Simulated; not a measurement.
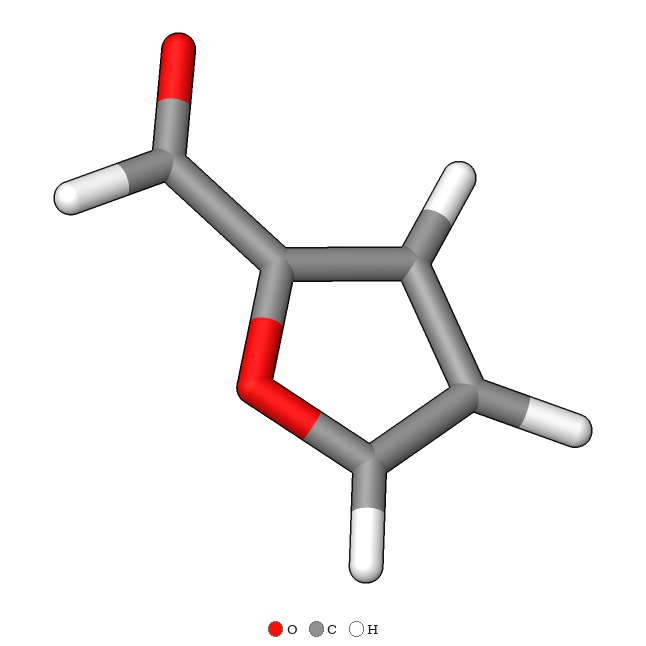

The computed structure is the end point of a PBE-D4/def2-SVP optimisation. No frequency run is at hand to confirm it as a minimum.

Draw it as a skeletal formula.

SMILES: O=Cc1ccco1

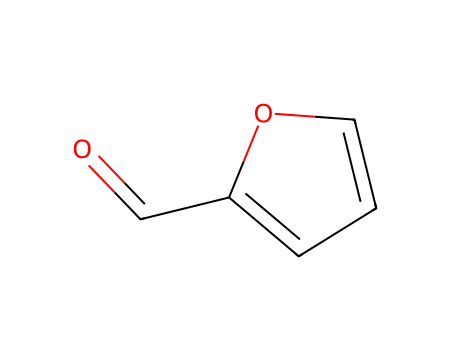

Timing: a run of the calculation behind this (11 atoms in its input) needed 12 s on 4 threads of Arm Neoverse V1. The host was shared, so the time is rough. The program was a development build.
